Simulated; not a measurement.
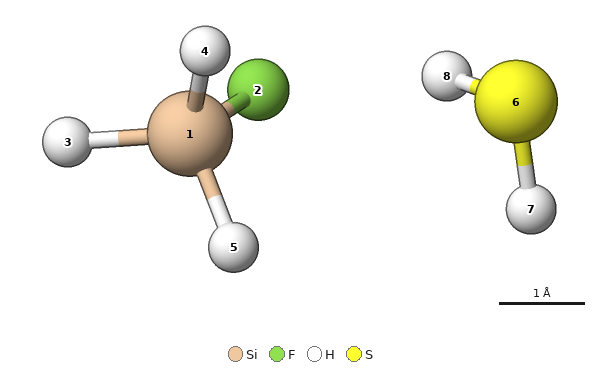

**Figure 1.** The input geometry (ball-and-stick view, seen at a tilt; atoms are numbered from 1 in the order of the input).

**Run report: SiH₅SF, nudged elastic band**

System: SiH₅SF.
Method: RKS PBE0-D4/6-31G*.

It belongs to a series of runs on one base structure; here: band between the two ends. Figures and captions count atoms from 1; the log counts them from 0 in places.

Input file:
```yaml
crystal:
  periodic: [false, false, false]
  atoms:
    - { symbol: Si, position_ang: [0.418355, 0.065293, -0.165724] }
    - { symbol: F, position_ang: [0.171482, -0.164837, 1.417257] }
    - { symbol: H, position_ang: [1.881273, -0.014316, -0.418649] }
    - { symbol: H, position_ang: [-0.090456, 1.4048, -0.551427] }
    - { symbol: H, position_ang: [-0.281515, -1.002674, -0.9245] }
    - { symbol: S, position_ang: [-3.248674, 0.091419, 1.077889] }
    - { symbol: H, position_ang: [-3.338395, -1.238796, 0.89438] }
    - { symbol: H, position_ang: [-2.09987, -0.013691, 1.771274] }
basis:
  gaussian: { orbitals: "6-31G*" }
hamiltonian:
  xc: pbe0
  dispersion: d4
neb:
  order_check: false
  images: 9
  f_tol: 0.05
  max_iterations: 60
  final_atoms:
    - { symbol: Si, position_ang: [-0.40953156, -0.08265288, -0.52996405] }
    - { symbol: F, position_ang: [-0.2876769, 0.65714167, 2.63503143] }
    - { symbol: H, position_ang: [0.57888455, -0.92868093, 0.18065383] }
    - { symbol: H, position_ang: [-0.04940736, 1.35190243, -0.47377211] }
    - { symbol: H, position_ang: [-0.53236773, -0.53809893, -1.94073305] }
    - { symbol: S, position_ang: [-2.34595888, -0.18944696, 0.440089] }
    - { symbol: H, position_ang: [-2.41887683, -1.5328272, 0.49761551] }
    - { symbol: H, position_ang: [-1.12286529, 0.38986081, 2.29157943] }
  initial_path:
    images:
      - { positions_ang: [[0.418355, 0.065293, -0.165724], [0.171482, -0.164837, 1.417257], [1.881273, -0.014316, -0.418649], [-0.090456, 1.4048, -0.551427], [-0.281515, -1.002674, -0.9245], [-3.248674, 0.091419, 1.077889], [-3.338395, -1.238796, 0.89438], [-2.09987, -0.013691, 1.771274]] }
      - { positions_ang: [[0.33402749, 0.05409721, -0.13342], [0.13899831, -0.13341018, 1.52094202], [1.77909047, -0.00675687, -0.43472932], [-0.2128741, 1.36383136, -0.53624914], [-0.36232081, -1.03867719, -0.83890936], [-3.06548706, 0.07027962, 1.01954321], [-3.28813944, -1.16813846, 0.71375842], [-1.91109485, -0.01402748, 1.78956418]] }
      - { positions_ang: [[0.24969998, 0.04290142, -0.101116], [0.10651461, -0.10198336, 1.62462704], [1.67690794, 0.00080225, -0.45080964], [-0.3352922, 1.32286271, -0.52107129], [-0.44312662, -1.07468037, -0.75331873], [-2.88230013, 0.04914023, 0.96119742], [-3.23788387, -1.09748093, 0.53313684], [-1.72231971, -0.01436396, 1.80785436]] }
      - { positions_ang: [[0.16537247, 0.03170563, -0.06881199], [0.07403092, -0.07055654, 1.72831205], [1.57472541, 0.00836138, -0.46688996], [-0.4577103, 1.28189407, -0.50589343], [-0.52393243, -1.11068356, -0.66772809], [-2.69911319, 0.02800085, 0.90285163], [-3.18762831, -1.02682339, 0.35251526], [-1.53354456, -0.01470043, 1.82614454]] }
      - { positions_ang: [[0.08104496, 0.02050983, -0.03650799], [0.04154722, -0.03912972, 1.83199707], [1.47254289, 0.0159205, -0.48297028], [-0.5801284, 1.24092543, -0.49071558], [-0.60473824, -1.14668675, -0.58213746], [-2.51592626, 0.00686146, 0.84450584], [-3.13737275, -0.95616585, 0.17189368], [-1.34476941, -0.01503691, 1.84443472]] }
      - { positions_ang: [[-0.00328255, 0.00931404, -0.00420399], [0.00906353, -0.0077029, 1.93568209], [1.37036036, 0.02347963, -0.4990506], [-0.7025465, 1.19995678, -0.47553772], [-0.68554405, -1.18268993, -0.49654682], [-2.33273932, -0.01427792, 0.78616005], [-3.08711718, -0.88550832, -0.0087279], [-1.15599427, -0.01537339, 1.8627249]] }
      - { positions_ang: [[-0.08453235, -0.00907934, -0.109356], [-0.05028456, 0.12526602, 2.07555196], [1.2120652, -0.16695248, -0.36310971], [-0.57191868, 1.23034591, -0.4751846], [-0.65490879, -1.05377173, -0.78538407], [-2.33538324, -0.04931173, 0.71694584], [-2.95346911, -1.01497209, 0.09254078], [-1.14936847, 0.06567345, 1.94849581]] }
      - { positions_ang: [[-0.16578216, -0.02747273, -0.21450801], [-0.10963264, 0.25823493, 2.21542183], [1.05377003, -0.3573846, -0.22716883], [-0.44129085, 1.26073504, -0.47483148], [-0.62427352, -0.92485353, -1.07422132], [-2.33802715, -0.08434554, 0.64773163], [-2.81982104, -1.14443587, 0.19380946], [-1.14274268, 0.14672029, 2.03426671]] }
      - { positions_ang: [[-0.24703196, -0.04586611, -0.31966003], [-0.16898073, 0.39120384, 2.3552917], [0.89547487, -0.54781671, -0.09122794], [-0.31066302, 1.29112417, -0.47447835], [-0.59363826, -0.79593533, -1.36305856], [-2.34067106, -0.11937934, 0.57851742], [-2.68617297, -1.27389965, 0.29507815], [-1.13611688, 0.22776713, 2.12003762]] }
      - { positions_ang: [[-0.32828176, -0.0642595, -0.42481204], [-0.22832881, 0.52417275, 2.49516156], [0.73717971, -0.73824882, 0.04471295], [-0.18003519, 1.3215133, -0.47412523], [-0.563003, -0.66701713, -1.65189581], [-2.34331497, -0.15441315, 0.50930321], [-2.5525249, -1.40336342, 0.39634683], [-1.12949108, 0.30881397, 2.20580853]] }
      - { positions_ang: [[-0.40953156, -0.08265288, -0.52996405], [-0.2876769, 0.65714167, 2.63503143], [0.57888455, -0.92868093, 0.18065383], [-0.04940736, 1.35190243, -0.47377211], [-0.53236773, -0.53809893, -1.94073305], [-2.34595888, -0.18944696, 0.440089], [-2.41887683, -1.5328272, 0.49761551], [-1.12286529, 0.38986081, 2.29157943]] }
```

Run as:
```bash
dft run input.yaml --threads 1 --pin off --max-ram 2048MiB --backend cpu --events-out ev --progress --plain --runs-dir out
```

Output:
```
Engine: dft, aarch64-unknown-linux-gnu
Functional definition: PBE0
  parameter a = 0.25
  parameter kappa = 0.804
  parameter beta = 0.06672455060314922
  exchange = (1 - a)*pbe_x(kappa = kappa, mu = beta*pi^2/3) + a*exact_x
  correlation = pbe_c(beta = beta)
657 factors; integrals over basis functions are off by at most 7.6e-4 eV
mean field evaluation 1: about -21500.0342 eV, gradient 2.8e1 eV
mean field evaluation 2: about -21499.1035 eV, gradient 3.8e1 eV
mean field evaluation 4: about -21501.3133 eV, gradient 7.0e-1 eV
mean field evaluation 8: about -21501.3263 eV, gradient 2.6e-3 eV
mean field -21501.32625655 eV, -790.1591658060 hartree, gradient 2.2e-5 eV, S^2 0.000000; 0 other end points of the search recorded, 0 dependent functions left out
the calculation of the forces begins
reference -21501.32628347 eV, -790.1591667951 hartree; 22, 22 occupied and 41, 41 virtual orbitals, 657 factors
657 factors; integrals over basis functions are off by at most 7.5e-4 eV
mean field evaluation 16: about -21500.6014 eV, gradient 1.7e0 eV
mean field -21500.62302938 eV, -790.1333226841 hartree, gradient 6.5e-6 eV, S^2 0.000000; 0 other end points of the search recorded, 0 dependent functions left out
[... from here on the field's lines of each further geometry are left out, up to the last ...]
NEB iter   1: max|band force component| = 7.004e0 eV/Å  barrier→ = 3.6176 eV  barrier← = 2.9310 eV  Δτ_max = 0.2000 Å  (260 SCF iters)
NEB iter   2: max|band force component| = 2.744e0 eV/Å  barrier→ = 2.4246 eV  barrier← = 1.7381 eV  Δτ_max = 0.2000 Å  (244 SCF iters)
NEB iter   3: max|band force component| = 1.284e0 eV/Å  barrier→ = 1.9043 eV  barrier← = 1.2177 eV  Δτ_max = 0.2000 Å  (246 SCF iters)
NEB iter   4: max|band force component| = 1.588e0 eV/Å  barrier→ = 1.7742 eV  barrier← = 1.0876 eV  Δτ_max = 0.2000 Å  (244 SCF iters)
NEB iter   5: max|band force component| = 1.313e0 eV/Å  barrier→ = 1.7667 eV  barrier← = 1.0801 eV  Δτ_max = 0.2000 Å  (230 SCF iters)
NEB iter   6: max|band force component| = 8.631e-1 eV/Å  barrier→ = 1.7513 eV  barrier← = 1.0647 eV  Δτ_max = 0.1984 Å  (241 SCF iters)
NEB iter   7: max|band force component| = 6.529e-1 eV/Å  barrier→ = 1.7168 eV  barrier← = 1.0302 eV  Δτ_max = 0.1854 Å  (235 SCF iters)
NEB iter   8: max|band force component| = 5.587e-1 eV/Å  barrier→ = 1.6248 eV  barrier← = 0.9382 eV  Δτ_max = 0.1603 Å  (233 SCF iters)
NEB iter   9: max|band force component| = 6.585e-1 eV/Å  barrier→ = 1.6397 eV  barrier← = 0.9531 eV  CI = image 6  Δτ_max = 0.1721 Å  (239 SCF iters)
NEB iter  10: max|band force component| = 2.999e-1 eV/Å  barrier→ = 1.7500 eV  barrier← = 1.0634 eV  CI = image 6  Δτ_max = 0.0733 Å  (241 SCF iters)
NEB iter  11: max|band force component| = 1.404e-1 eV/Å  barrier→ = 1.7440 eV  barrier← = 1.0574 eV  CI = image 6  Δτ_max = 0.0272 Å  (239 SCF iters)
NEB iter  12: max|band force component| = 7.864e-2 eV/Å  barrier→ = 1.7427 eV  barrier← = 1.0562 eV  CI = image 6  Δτ_max = 0.0112 Å  (204 SCF iters)
the calculation of the forces begins
reference -21500.59940781 eV, -790.1324546072 hartree; 22, 22 occupied and 41, 41 virtual orbitals, 657 factors
657 factors; integrals over basis functions are off by at most 7.5e-4 eV
mean field -21499.56114529 eV, -790.0942991634 hartree, gradient 2.1e-5 eV, S^2 0.000000; 1 other end points of the search recorded, 0 dependent functions left out
the calculation of the forces begins
reference -21499.56116987 eV, -790.0943000668 hartree; 22, 22 occupied and 41, 41 virtual orbitals, 657 factors
NEB iter  13: max|band force component| = 4.063e-2 eV/Å  barrier→ = 1.7421 eV  barrier← = 1.0555 eV  CI = image 6  Δτ_max = 0.0000 Å  (413 SCF iters)
```

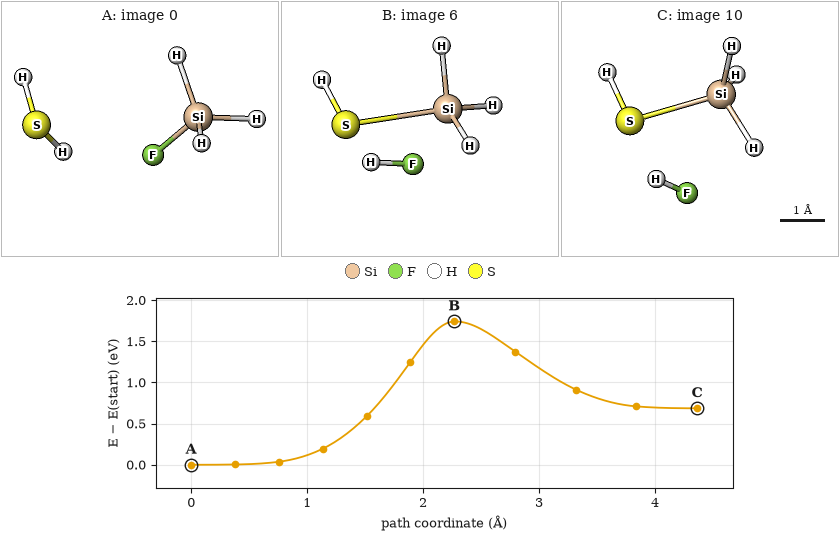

**Figure 2.** Images of the last band (counted from 0; ball-and-stick, seen at a tilt) above the energy along the path; the line is a cubic interpolation that uses the forces. The highest image is number 6, 1.742 eV above the start and 1.056 eV above the end (the climbing image); the end lies 0.687 eV above the start. The path is 4.36 Å long. The band converged in 13 iterations.

```
Total energy: -21499.68047602 eV, -790.0986844869 hartree
Atom 0 at    -0.221931     0.030139    -0.148092 Å, force    -0.009481    -0.000634    -0.010538 eV/Å
Atom 1 at    -0.167101     0.063522     1.794336 Å, force     0.029513    -0.002051     0.012127 eV/Å
Atom 2 at     1.209769    -0.358230     0.029999 Å, force    -0.007333     0.004488     0.004123 eV/Å
Atom 3 at    -0.278563     1.454142    -0.551598 Å, force    -0.001973    -0.013620     0.003340 eV/Å
Atom 4 at    -0.639736    -0.901609    -1.238286 Å, force     0.006408     0.004963     0.007975 eV/Å
Atom 5 at    -2.513033     0.041063     0.680893 Å, force     0.026166     0.006727     0.038067 eV/Å
Atom 6 at    -2.707094    -1.291112     0.708538 Å, force     0.003394     0.000956    -0.006070 eV/Å
Atom 7 at    -1.270110     0.089283     1.824710 Å, force    -0.046693    -0.000829    -0.049024 eV/Å
Dipole moment:     0.007815    -0.211943     0.055179 e Å
this run last wrote the band of iteration 13 to [file]
```

The last band as extended XYZ (Å, eV, eV/Å):
```
8
Properties=species:S:1:pos:R:3:forces:R:3 image=0 energy=-21501.42254
Si    0.4184    0.0653   -0.1657   -0.0057  -0.0060   0.0151
F     0.1715   -0.1648    1.4173    0.0031   0.0033  -0.0172
H     1.8813   -0.0143   -0.4186   -0.0014  -0.0009   0.0013
H    -0.0905    1.4048   -0.5514   -0.0010  -0.0022   0.0001
H    -0.2815   -1.0027   -0.9245    0.0038   0.0057   0.0002
S    -3.2487    0.0914    1.0779    0.0192  -0.0216   0.0078
H    -3.3384   -1.2388    0.8944    0.0011   0.0202   0.0041
H    -2.0999   -0.0137    1.7713   -0.0191   0.0015  -0.0114
8
Properties=species:S:1:pos:R:3:forces:R:3 image=1 energy=-21501.41903
Si    0.3584    0.0590   -0.1477    0.0068  -0.0008  -0.0036
F     0.1549   -0.1685    1.4411    0.0049  -0.0001  -0.0024
H     1.8069   -0.0910   -0.4468    0.0065   0.0047  -0.0029
H    -0.0984    1.4226   -0.5126    0.0028  -0.0008  -0.0010
H    -0.4130   -0.9706   -0.8898    0.0088  -0.0013  -0.0009
S    -3.2092    0.0531    1.0388   -0.0092   0.0008   0.0049
H    -3.0646   -1.2602    0.7863   -0.0142   0.0001   0.0039
H    -2.1227    0.0827    1.8310   -0.0063  -0.0027   0.0020
8
Properties=species:S:1:pos:R:3:forces:R:3 image=2 energy=-21501.38597
Si    0.2594    0.0636   -0.1236    0.0575  -0.0047  -0.0072
F     0.0880   -0.1527    1.4734    0.0367  -0.0223  -0.0220
H     1.6978   -0.1553   -0.4149    0.0611   0.0375  -0.0667
H    -0.1530    1.4418   -0.4866    0.0337  -0.0059   0.0042
H    -0.5501   -0.9345   -0.8681    0.0377  -0.0162   0.0299
S    -3.0685    0.0310    0.9775   -0.0964  -0.0069   0.0431
H    -2.8481   -1.2738    0.7342   -0.0483   0.0032   0.0018
H    -2.0132    0.1070    1.8086   -0.0821   0.0153   0.0170
8
Properties=species:S:1:pos:R:3:forces:R:3 image=3 energy=-21501.22759
Si    0.1470    0.0731   -0.1098    0.2281  -0.0003  -0.0290
F     0.0208   -0.0974    1.5065    0.0731  -0.1102  -0.1043
H     1.5806   -0.2172   -0.3053    0.2548   0.1159  -0.2535
H    -0.2301    1.4520   -0.5071    0.0918  -0.0145   0.0278
H    -0.6246   -0.9085   -0.9193    0.0436  -0.0392   0.2052
S    -2.8793    0.0381    0.9080   -0.3183  -0.0142   0.1173
H    -2.7497   -1.2918    0.7469   -0.0836   0.0141  -0.0011
H    -1.8525    0.0790    1.7806   -0.2895   0.0485   0.0377
8
Properties=species:S:1:pos:R:3:forces:R:3 image=4 energy=-21500.83363
Si    0.0195    0.0699   -0.0978    0.5161   0.0485   0.0051
F    -0.0172   -0.0201    1.5585    0.1930  -0.2099  -0.3492
H     1.4439   -0.2779   -0.1768    0.5060   0.1329  -0.4302
H    -0.2888    1.4523   -0.5375    0.0839  -0.0198   0.0498
H    -0.6495   -0.9001   -1.0226    0.0029  -0.0228   0.4580
S    -2.7044    0.0416    0.8495   -0.5006   0.0365   0.2343
H    -2.6998   -1.3019    0.7655   -0.0649   0.0317   0.0439
H    -1.6915    0.0634    1.7616   -0.7364   0.0029  -0.0116
8
Properties=species:S:1:pos:R:3:forces:R:3 image=5 energy=-21500.17231
Si   -0.1189    0.0513   -0.1012    0.6252   0.1061   0.2963
F    -0.0641    0.0404    1.6464    0.4646  -0.1938  -0.7541
H     1.3035   -0.3239   -0.0700    0.5261   0.0536  -0.3817
H    -0.3088    1.4506   -0.5579    0.0207  -0.0535   0.0646
H    -0.6588   -0.9001   -1.1423   -0.0194   0.0366   0.5133
S    -2.5610    0.0396    0.7972   -0.2902   0.0998   0.5043
H    -2.6855   -1.3015    0.7649    0.0109   0.0606   0.1134
H    -1.4942    0.0709    1.7633   -1.3379  -0.1095  -0.3560
8
Properties=species:S:1:pos:R:3:forces:R:3 image=6 energy=-21499.68045
Si   -0.2219    0.0301   -0.1481   -0.0095  -0.0006  -0.0105
F    -0.1671    0.0635    1.7943    0.0295  -0.0021   0.0121
H     1.2098   -0.3582    0.0300   -0.0073   0.0045   0.0041
H    -0.2786    1.4541   -0.5516   -0.0020  -0.0136   0.0033
H    -0.6397   -0.9016   -1.2383    0.0064   0.0050   0.0080
S    -2.5130    0.0411    0.6809    0.0262   0.0067   0.0381
H    -2.7071   -1.2911    0.7085    0.0034   0.0010  -0.0061
H    -1.2701    0.0893    1.8247   -0.0467  -0.0008  -0.0490
8
Properties=species:S:1:pos:R:3:forces:R:3 image=7 energy=-21500.04613
Si   -0.3243    0.0076   -0.2792   -0.2177  -0.0639  -0.2611
F    -0.1762    0.1384    2.0695    0.0421   0.1636   0.5099
H     1.0406   -0.4340    0.1355   -0.3159  -0.1287   0.1584
H    -0.2599    1.4544   -0.5880   -0.0068   0.0109  -0.1048
H    -0.6176   -0.8612   -1.4402    0.0185   0.0570  -0.3855
S    -2.4279    0.0077    0.5666    0.1633  -0.0438  -0.1779
H    -2.6770   -1.3121    0.6301    0.0800  -0.0790  -0.0927
H    -1.1456    0.1264    2.0062    0.2364   0.0840   0.3536
8
Properties=species:S:1:pos:R:3:forces:R:3 image=8 energy=-21500.50775
Si   -0.3814   -0.0134   -0.4166   -0.0835  -0.0324  -0.1968
F    -0.1718    0.2458    2.3607    0.0603   0.1333   0.3742
H     0.8383   -0.5332    0.2491   -0.2652  -0.1204   0.1062
H    -0.2257    1.4400   -0.6602    0.0125  -0.0138  -0.0978
H    -0.5730   -0.8141   -1.6459    0.0275   0.0746  -0.2765
S    -2.3692   -0.0250    0.5109    0.0654  -0.0417  -0.0276
H    -2.6111   -1.3477    0.5541    0.0997  -0.0556  -0.0716
H    -1.0941    0.1748    2.1485    0.0832   0.0560   0.1898
8
Properties=species:S:1:pos:R:3:forces:R:3 image=9 energy=-21500.71297
Si   -0.4147   -0.0387   -0.5205   -0.0148  -0.0108  -0.0259
F    -0.2123    0.4077    2.6238   -0.0022   0.0414   0.0680
H     0.6516   -0.6919    0.2728   -0.0470  -0.0448   0.0008
H    -0.1581    1.4121   -0.6722    0.0152   0.0008  -0.0051
H    -0.5313   -0.7101   -1.8401    0.0005   0.0276  -0.0573
S    -2.3491   -0.0895    0.4612    0.0042  -0.0091  -0.0100
H    -2.4964   -1.4269    0.4973    0.0289  -0.0262  -0.0067
H    -1.0776    0.2646    2.2781    0.0153   0.0212   0.0362
8
Properties=species:S:1:pos:R:3:forces:R:3 image=10 energy=-21500.73597
Si   -0.4095   -0.0827   -0.5300   -0.0170   0.0020  -0.0065
F    -0.2877    0.6571    2.6350   -0.0157  -0.0078   0.0029
H     0.5789   -0.9287    0.1807   -0.0091  -0.0050   0.0052
H    -0.0494    1.3519   -0.4738   -0.0020  -0.0005  -0.0112
H    -0.5324   -0.5381   -1.9407    0.0092   0.0062   0.0050
S    -2.3460   -0.1894    0.4401    0.0151  -0.0005   0.0010
H    -2.4189   -1.5328    0.4976    0.0024  -0.0014   0.0002
H    -1.1229    0.3899    2.2916    0.0171   0.0070   0.0034
```

Results in brief:

| quantity | value |
| --- | --- |
| outcome | converged |
| highest image above the start | 1.742 eV |
| highest image above the end | 1.056 eV |
| hardware | 1 thread of Arm Neoverse V1, 24 GiB of memory available, shared host |
| wall time | 4.8 min |
| peak memory | 0.12 GiB |

Whether the highest image is a saddle point, and of what order, was not checked.
